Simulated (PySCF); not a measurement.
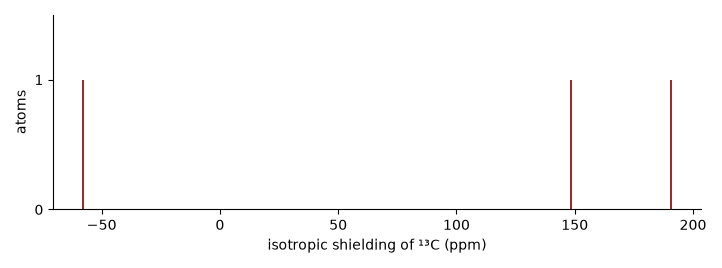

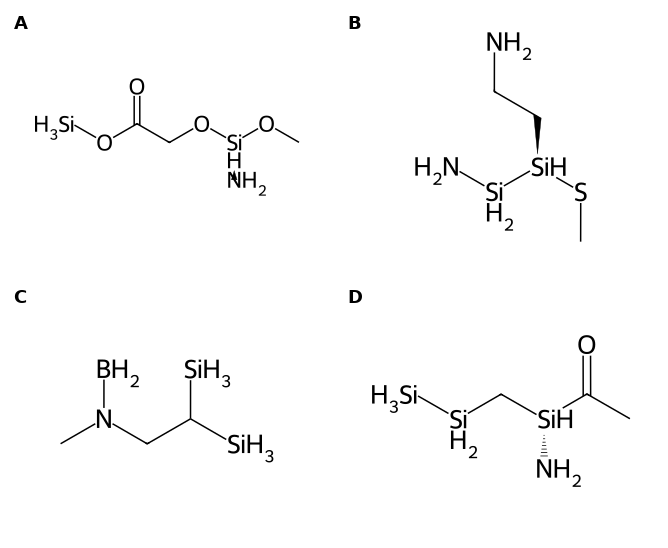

The sticks are computed shieldings of one of the molecules, for one fixed geometry (GFN2-xTB) with near-equal lines merged to their mean. Low shielding means a high chemical shift. Method: GIAO PBE0/pcSseg-1 NMR shielding, non-relativistic, gas phase (PySCF 2.14.0).

> Match the spectrum to a structure.

D, `CC(=O)[Si@H](N)C[SiH2][SiH3]`. Its 3 C atoms give lines at −58.1, 148.3, 190.7 ppm.

The geometry is semi-empirical. Around B, Si such bond lengths and angles can be off by a tenth of an ångström or more and by several degrees, and values that hang on the shape move with them.

Run times: 4 timed runs behind this (PBE0/pcSseg-1 NMR shielding; inputs of 21 to 22 atoms) took 2 to 2.5 min of wall time each, on one thread of Intel Xeon at 2.5 GHz. The hosts were shared with other jobs.
